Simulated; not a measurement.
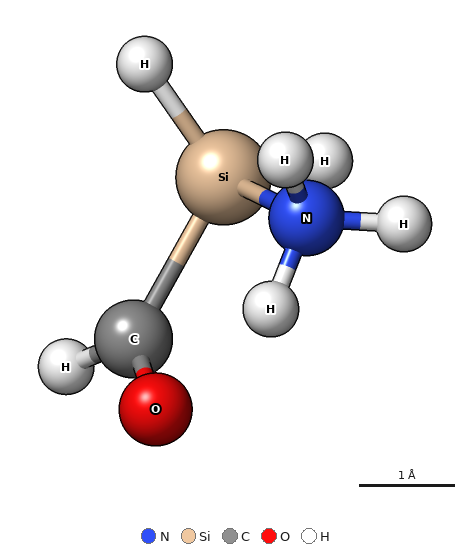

The input geometry (ball-and-stick view, seen at an oblique angle). Bond lengths as drawn: C–H 1.11 Å, C–O 1.21 Å, C–Si 1.95 Å, H–N 1.03 to 1.05 Å, H–Si 1.48 Å and N–Si 1.88 Å.

CH$_{6}$NOSi (charge +1): nudged elastic band

The run: nudged elastic band of CH$_{6}$NOSi, charge +1. Method and program: RKS PBE0/def2-SVP.

It belongs to a series of runs on one base structure; here: band between the two ends.

**Input**
```yaml
crystal:
  periodic: [false, false, false]
  atoms:
    - { symbol: "N", position_ang: [-0.931625, 0.785549, 0.330516] }
    - { symbol: Si, position_ang: [0.003506, -0.846211, 0.45738] }
    - { symbol: C, position_ang: [1.303836, -0.31176, -0.891246] }
    - { symbol: O, position_ang: [1.138168, 0.790575, -1.355342] }
    - { symbol: H, position_ang: [-0.941313, 1.352194, 1.186576] }
    - { symbol: H, position_ang: [-1.901335, 0.709282, 0.002026] }
    - { symbol: H, position_ang: [-0.377724, 1.301313, -0.399006] }
    - { symbol: H, position_ang: [0.511354, -0.922082, 1.845918] }
    - { symbol: H, position_ang: [-0.951528, -1.901644, 0.050602] }
    - { symbol: H, position_ang: [2.146673, -0.957215, -1.227404] }
total_charge: 1
basis:
  gaussian: { orbitals: def2-SVP }
hamiltonian:
  xc: pbe0
neb:
  order_check: false
  images: 7
  f_tol: 0.03
  max_iterations: 35
  initial_path: idpp
  final_atoms:
    - { symbol: "N", position_ang: [-0.88321907, 0.81780767, 0.38072985] }
    - { symbol: Si, position_ang: [0.06551026, -0.80407364, 0.52403192] }
    - { symbol: C, position_ang: [1.17706459, -0.39546202, -1.02246604] }
    - { symbol: O, position_ang: [0.94503986, 0.66387409, -1.55395156] }
    - { symbol: H, position_ang: [-1.88806536, 0.72245773, 0.19327793] }
    - { symbol: H, position_ang: [-0.43136916, 1.26133247, -0.45953945] }
    - { symbol: H, position_ang: [-0.77897794, 1.45755151, 1.17687565] }
    - { symbol: H, position_ang: [0.75015232, -0.76860525, 1.83596768] }
    - { symbol: H, position_ang: [-0.92940598, -1.8832921, 0.33263084] }
    - { symbol: H, position_ang: [1.97328248, -1.07158946, -1.40753682] }
```

Run as:
```bash
dft run input.yaml --threads 1 --pin off --max-ram 2048MiB --backend cpu --events-out ev --progress --plain --runs-dir out
```

**The program's output**
```
Engine: dft, aarch64-unknown-linux-gnu
Functional definition: PBE0
  parameter a = 0.25
  parameter kappa = 0.804
  parameter beta = 0.06672455060314922
  exchange = (1 - a)*pbe_x(kappa = kappa, mu = beta*pi^2/3) + a*exact_x
  correlation = pbe_c(beta = beta)
964 factors; integrals over basis functions are off by at most 3.1e-4 eV
mean field evaluation 1: about -12516.1153 eV, gradient 7.7e1 eV
mean field evaluation 2: about -12473.3004 eV, gradient 1.5e2 eV
mean field evaluation 4: about -12527.6622 eV, gradient 1.2e1 eV
mean field evaluation 8: about -12527.9352 eV, gradient 5.7e-1 eV
mean field evaluation 16: about -12527.9358 eV, gradient 6.7e-6 eV
mean field -12527.93582529 eV, -460.3931498396 hartree, gradient 6.9e-6 eV, S^2 0.000000; 0 other end points of the search recorded, 0 dependent functions left out
the calculation of the forces begins
reference -12527.93584962 eV, -460.3931507337 hartree; 20, 20 occupied and 70, 70 virtual orbitals, 964 factors
964 factors; integrals over basis functions are off by at most 4.8e-4 eV
mean field evaluation 32: about -12527.9358 eV, gradient 5.1e-5 eV
mean field -12527.93584824 eV, -460.3931506828 hartree, gradient 6.8e-6 eV, S^2 0.000000; 0 other end points of the search recorded, 0 dependent functions left out
[... from here on the field's lines of each further geometry are left out, up to the last ...]
NEB iter   1: max|band force component| = 6.162e-1 eV/Å  barrier→ = 0.1516 eV  barrier← = 0.1517 eV  Δτ_max = 0.1312 Å  (242 SCF iters)
NEB iter   2: max|band force component| = 2.514e-1 eV/Å  barrier→ = 0.1129 eV  barrier← = 0.1129 eV  CI = image 4  Δτ_max = 0.1979 Å  (213 SCF iters)
NEB iter   3: max|band force component| = 1.489e0 eV/Å  barrier→ = 0.1727 eV  barrier← = 0.1728 eV  CI = image 2  Δτ_max = 0.0998 Å  (207 SCF iters)
NEB iter   4: max|band force component| = 4.045e-1 eV/Å  barrier→ = 0.1071 eV  barrier← = 0.1071 eV  CI = image 4  Δτ_max = 0.1022 Å  (210 SCF iters)
NEB iter   5: max|band force component| = 1.284e-1 eV/Å  barrier→ = 0.1066 eV  barrier← = 0.1066 eV  CI = image 4  Δτ_max = 0.0203 Å  (204 SCF iters)
NEB iter   6: max|band force component| = 5.380e-2 eV/Å  barrier→ = 0.1066 eV  barrier← = 0.1066 eV  CI = image 4  Δτ_max = 0.0165 Å  (183 SCF iters)
NEB iter   7: max|band force component| = 3.495e-2 eV/Å  barrier→ = 0.1066 eV  barrier← = 0.1066 eV  CI = image 4  Δτ_max = 0.0074 Å  (189 SCF iters)
the calculation of the forces begins
reference -12527.92381632 eV, -460.3927085178 hartree; 20, 20 occupied and 70, 70 virtual orbitals, 964 factors
964 factors; integrals over basis functions are off by at most 5.4e-4 eV
mean field evaluation 576: about -12527.8292 eV, gradient 2.2e-3 eV
mean field -12527.82922398 eV, -460.3892323138 hartree, gradient 4.6e-5 eV, S^2 0.000000; 1 other end points of the search recorded, 0 dependent functions left out
the calculation of the forces begins
reference -12527.82924771 eV, -460.3892331858 hartree; 20, 20 occupied and 70, 70 virtual orbitals, 964 factors
NEB iter   8: max|band force component| = 1.955e-2 eV/Å  barrier→ = 0.1066 eV  barrier← = 0.1066 eV  CI = image 4  Δτ_max = 0.0000 Å  (352 SCF iters)
```

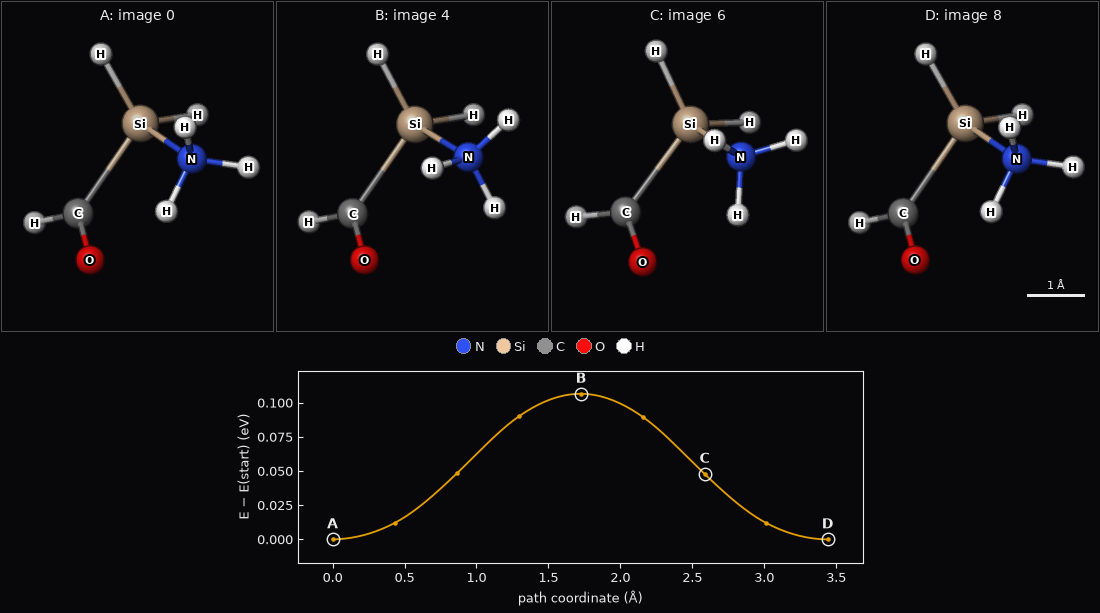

Images of the last band (counted from 0; ball-and-stick, seen at a tilt) above the energy along the path; the line is a cubic interpolation that uses the forces. The highest image is number 4, 0.107 eV above the start and 0.107 eV above the end (the climbing image); start and end have the same energy. The path is 3.44 Å long. The band converged in 8 iterations.

```
Total energy: -12527.82924771 eV, -460.3892331858 hartree
Atom 0 at    -0.770079     0.900031     0.456581 Å, force     0.000679     0.002082    -0.002235 eV/Å
Atom 1 at     0.135464    -0.766318     0.531568 Å, force     0.000288    -0.000906     0.000880 eV/Å
Atom 2 at     0.998105    -0.568836    -1.193070 Å, force    -0.000192     0.000743    -0.000206 eV/Å
Atom 3 at     0.738447     0.456983    -1.769009 Å, force     0.000003    -0.000988    -0.000345 eV/Å
Atom 4 at    -1.354003     1.104539     1.276997 Å, force    -0.000546    -0.000060     0.000031 eV/Å
Atom 5 at    -1.368155     0.950177    -0.379638 Å, force     0.000848    -0.000165     0.001086 eV/Å
Atom 6 at    -0.099425     1.672626     0.343737 Å, force    -0.001007    -0.001056     0.000918 eV/Å
Atom 7 at     0.995852    -0.650915     1.732699 Å, force     0.000067    -0.000187    -0.000153 eV/Å
Atom 8 at    -0.957686    -1.762350     0.627708 Å, force    -0.000066     0.000079     0.000050 eV/Å
Atom 9 at     1.681493    -1.335937    -1.627553 Å, force    -0.000075     0.000458    -0.000027 eV/Å
Dipole moment:    -0.522229     0.176720     0.747714 e Å
this run last wrote the band of iteration 8 to [file]
```

**The last band as extended XYZ (Å, eV, eV/Å)**
```
10
Properties=species:S:1:pos:R:3:forces:R:3 image=0 energy=-12527.93583
N    -0.9316    0.7855    0.3305   -0.0081  -0.0059   0.0036
Si    0.0035   -0.8462    0.4574   -0.0017   0.0089   0.0057
C     1.3038   -0.3118   -0.8912    0.0030  -0.0124  -0.0042
O     1.1382    0.7906   -1.3553   -0.0067   0.0084   0.0034
H    -0.9413    1.3522    1.1866   -0.0008  -0.0015  -0.0002
H    -1.9013    0.7093    0.0020    0.0000   0.0001   0.0032
H    -0.3777    1.3013   -0.3990    0.0130   0.0024  -0.0101
H     0.5114   -0.9221    1.8459    0.0004  -0.0020  -0.0031
H    -0.9515   -1.9016    0.0506    0.0028   0.0007  -0.0016
H     2.1467   -0.9572   -1.2274   -0.0019   0.0014   0.0033
10
Properties=species:S:1:pos:R:3:forces:R:3 image=1 energy=-12527.92377
N    -0.9079    0.8051    0.3530   -0.0050  -0.0204   0.0070
Si    0.0257   -0.8292    0.4823   -0.0071   0.0052   0.0011
C     1.2385   -0.3671   -0.9688    0.0015  -0.0080   0.0092
O     1.1485    0.7692   -1.3662    0.0004   0.0110   0.0016
H    -1.0677    1.3003    1.2375    0.0280   0.0197  -0.0022
H    -1.8137    0.7344   -0.1263   -0.0155  -0.0023   0.0209
H    -0.2831    1.3810   -0.2603   -0.0010  -0.0068  -0.0333
H     0.6483   -0.8163    1.8260   -0.0085  -0.0082   0.0014
H    -0.9641   -1.9000    0.2306   -0.0004  -0.0015  -0.0112
H     1.9755   -1.0775   -1.4078    0.0076   0.0112   0.0054
10
Properties=species:S:1:pos:R:3:forces:R:3 image=2 energy=-12527.88745
N    -0.8737    0.8331    0.3859   -0.0073  -0.0186   0.0039
Si    0.0621   -0.8066    0.5012   -0.0138   0.0001   0.0006
C     1.1701   -0.4357   -1.0516    0.0070   0.0007   0.0107
O     1.1050    0.6963   -1.4623    0.0240   0.0164   0.0242
H    -1.1940    1.2264    1.2784    0.0429   0.0328   0.0047
H    -1.6905    0.7829   -0.2360   -0.0360  -0.0139   0.0300
H    -0.2167    1.4941   -0.0733   -0.0037  -0.0182  -0.0600
H     0.7754   -0.7309    1.7977   -0.0099  -0.0067   0.0017
H    -0.9680   -1.8638    0.3904   -0.0005  -0.0062  -0.0115
H     1.8303   -1.1957   -1.5305   -0.0028   0.0135  -0.0041
10
Properties=species:S:1:pos:R:3:forces:R:3 image=3 energy=-12527.84565
N    -0.8262    0.8666    0.4226   -0.0043  -0.0086  -0.0064
Si    0.1010   -0.7851    0.5155   -0.0051  -0.0005   0.0004
C     1.0920   -0.5063   -1.1287    0.0037   0.0021   0.0061
O     0.9577    0.5862   -1.6190    0.0274   0.0157   0.0173
H    -1.2882    1.1533    1.2940    0.0243   0.0190   0.0113
H    -1.5409    0.8605   -0.3170   -0.0291  -0.0131   0.0208
H    -0.1605    1.6022    0.1383   -0.0040  -0.0096  -0.0378
H     0.8884   -0.6805    1.7669   -0.0066  -0.0019   0.0005
H    -0.9667   -1.8118    0.5177   -0.0007  -0.0035  -0.0062
H     1.7433   -1.2850   -1.5903   -0.0056   0.0004  -0.0059
10
Properties=species:S:1:pos:R:3:forces:R:3 image=4 energy=-12527.82922
N    -0.7701    0.9000    0.4566    0.0007   0.0021  -0.0022
Si    0.1355   -0.7663    0.5316    0.0003  -0.0009   0.0009
C     0.9981   -0.5688   -1.1931   -0.0002   0.0007  -0.0002
O     0.7384    0.4570   -1.7690    0.0000  -0.0010  -0.0003
H    -1.3540    1.1045    1.2770   -0.0005  -0.0001   0.0000
H    -1.3682    0.9502   -0.3796    0.0008  -0.0002   0.0011
H    -0.0994    1.6726    0.3437   -0.0010  -0.0011   0.0009
H     0.9959   -0.6509    1.7327    0.0001  -0.0002  -0.0002
H    -0.9577   -1.7624    0.6277   -0.0001   0.0001   0.0001
H     1.6815   -1.3359   -1.6276   -0.0001   0.0005   0.0000
10
Properties=species:S:1:pos:R:3:forces:R:3 image=5 energy=-12527.84617
N    -0.7117    0.9315    0.4873    0.0107   0.0017   0.0036
Si    0.1667   -0.7476    0.5529    0.0011   0.0039   0.0053
C     0.8903   -0.6208   -1.2425   -0.0062  -0.0054  -0.0004
O     0.5011    0.3267   -1.8771   -0.0288  -0.0171  -0.0152
H    -1.4132    1.0822    1.2223   -0.0268  -0.0096  -0.0186
H    -1.1651    1.0294   -0.4347    0.0320   0.0107  -0.0175
H    -0.0442    1.7125    0.5344    0.0032   0.0050   0.0395
H     1.1081   -0.6311    1.6905    0.0073   0.0000  -0.0013
H    -0.9374   -1.7195    0.7350    0.0026   0.0028   0.0050
H     1.6054   -1.3634   -1.6680    0.0050   0.0079  -0.0004
10
Properties=species:S:1:pos:R:3:forces:R:3 image=6 energy=-12527.88786
N    -0.6533    0.9586    0.5105    0.0135  -0.0040   0.0212
Si    0.1991   -0.7285    0.5786    0.0061   0.0105   0.0139
C     0.7721   -0.6627   -1.2769   -0.0131  -0.0086   0.0048
O     0.2854    0.2293   -1.9262   -0.0302  -0.0154  -0.0126
H    -1.4719    1.0685    1.1202   -0.0338  -0.0112  -0.0406
H    -0.9347    1.0871   -0.4812    0.0509   0.0089  -0.0348
H    -0.0136    1.7364    0.7157   -0.0024   0.0058   0.0515
H     1.2312   -0.6121    1.6333    0.0114   0.0005  -0.0034
H    -0.9000   -1.6839    0.8512    0.0044   0.0009   0.0088
H     1.4857   -1.3925   -1.7252   -0.0068   0.0126  -0.0088
10
Properties=species:S:1:pos:R:3:forces:R:3 image=7 energy=-12527.92379
N    -0.6036    0.9785    0.5248    0.0079  -0.0135   0.0174
Si    0.2360   -0.7094    0.6016   -0.0030   0.0085   0.0025
C     0.6531   -0.7007   -1.3001    0.0006  -0.0108   0.0086
O     0.1608    0.2064   -1.9259   -0.0111   0.0079  -0.0047
H    -1.5210    1.0426    0.9803   -0.0178  -0.0064  -0.0278
H    -0.7151    1.1355   -0.5052    0.0297   0.0102  -0.0181
H    -0.0288    1.7502    0.8841   -0.0090   0.0012   0.0235
H     1.3646   -0.5745    1.5492    0.0090   0.0033  -0.0061
H    -0.8332   -1.6585    0.9882    0.0068   0.0006   0.0097
H     1.2871   -1.4700   -1.7971   -0.0132  -0.0010  -0.0048
10
Properties=species:S:1:pos:R:3:forces:R:3 image=8 energy=-12527.93585
N    -0.6872    0.9261    0.5137    0.0028  -0.0015  -0.0036
Si    0.1462   -0.7632    0.5671   -0.0008  -0.0007   0.0033
C     0.8272   -0.5855   -1.2491   -0.0061   0.0049   0.0078
O     0.5373    0.4464   -1.8057    0.0040  -0.0033  -0.0048
H    -1.7096    0.9133    0.6059    0.0000   0.0000  -0.0007
H    -0.4474    1.2571   -0.4558   -0.0007  -0.0010   0.0035
H    -0.3271    1.6132    1.1861   -0.0005  -0.0001  -0.0001
H     1.1592   -0.6911    1.6441   -0.0003   0.0004   0.0004
H    -0.9383   -1.7535    0.7523   -0.0004   0.0003   0.0007
H     1.4398   -1.3630   -1.7586    0.0019   0.0010  -0.0064
```

**Results in brief**

| quantity | value |
| --- | --- |
| outcome | converged |
| highest image above the start | 0.107 eV |
| highest image above the end | 0.107 eV |
| hardware | 1 thread of Arm Neoverse N1, 98 GiB of memory available, shared host |
| wall time | 5.9 min |
| peak memory | 0.18 GiB |

**Remarks**

Whether the highest image is a saddle point, and of what order, was not checked.
